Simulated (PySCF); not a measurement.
# C7H5NSi (SMILES C#C/C=C(\C#C)[SiH2]C#N): what the fields show

```csv
atom,x (Å),y (Å),z (Å)
C,-2.8210,1.9280,0.3804
C,-1.9733,1.2821,-0.1771
C,-0.9914,0.5213,-0.8299
C,-0.0682,-0.2185,-0.1799
C,-0.0342,-0.2638,1.2272
C,0.0419,-0.3436,2.4243
Si,1.2278,-1.2476,-1.0915
C,2.8889,-0.5144,-0.6465
N,3.9055,-0.0579,-0.3821
H,-3.5579,2.4949,0.8658
H,-1.0082,0.5511,-1.9124
H,0.0870,-0.3937,3.4709
H,1.2372,-2.6368,-0.6313
H,1.0653,-1.1017,-2.5399
```

Geometry: GFN2-xTB.

These are results of CAM-B3LYP/def2-SVPD, SCF density, gas phase (PySCF), not measurements.

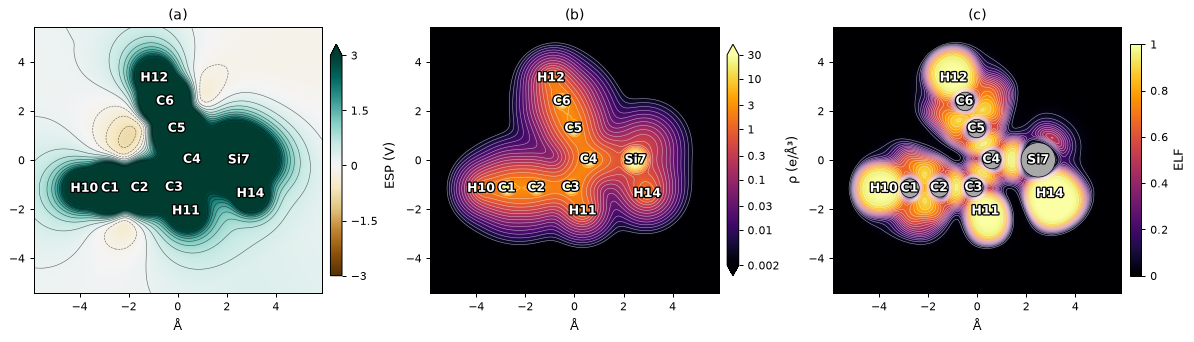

Figure 1. (a) molecular electrostatic potential; (b) total electron density; (c) ELF on the plane of atoms C3, C4 and Si7. Grey discs cover the atomic cores in the ELF map.

### What does the map show?

The plane passes through C, Si and H nuclei.
C–C (1.20 Å): the density is about 2.7 e/Å³ at the midpoint; the ELF peaks at about 0.85 between the atoms; a short, multiple covalent bond.
C–Si (1.89 Å): the density is about 0.95 e/Å³ at the midpoint; the ELF peaks at about 1 between the atoms; localised, covalent bonding.
C–H (1.05 Å): ρ is about 2.1 e/Å³ halfway; the ELF climbs to about 1 towards the hydrogen, as it does in any bond to H: an ordinary covalent bond to hydrogen.
C–C (1.35 Å): ρ is about 2.2 e/Å³ halfway; the ELF peaks at about 0.95 between the atoms: a covalent bond.
Si–H (1.46 Å): ρ is about 0.8 e/Å³ halfway; the ELF climbs to about 1 towards the hydrogen.
In this plane, outside the dense part of the molecule, the potential is most negative (−0.8 V) near C5.

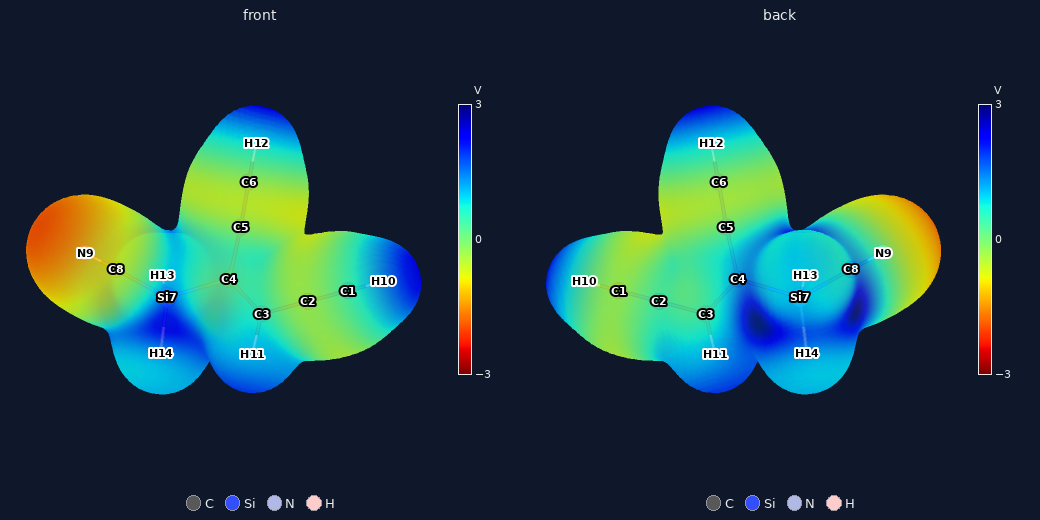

Figure 2. The electrostatic potential painted on the density surface at 0.004 e/bohr³, seen from the front and from behind; red is negative and blue positive.

### Which sites attract a positive test charge, and which a negative one?

A positive charge is drawn to the negative regions and a negative charge to the positive ones. The most negative region (about −2.0 V, or −46 kcal/mol for a unit charge) lies over N9, the most positive (about +2.8 V, or +65 kcal/mol for a unit charge) over Si7. N9 is a likely acceptor of a hydrogen bond.

Run time: the TDDFT CAM-B3LYP/def2-SVPD run behind this (14 atoms in its input) took 68 s of wall time on one thread of Arm Neoverse V2, with a peak memory of 1.1 GiB. The host was shared with other jobs, which can slow a run.
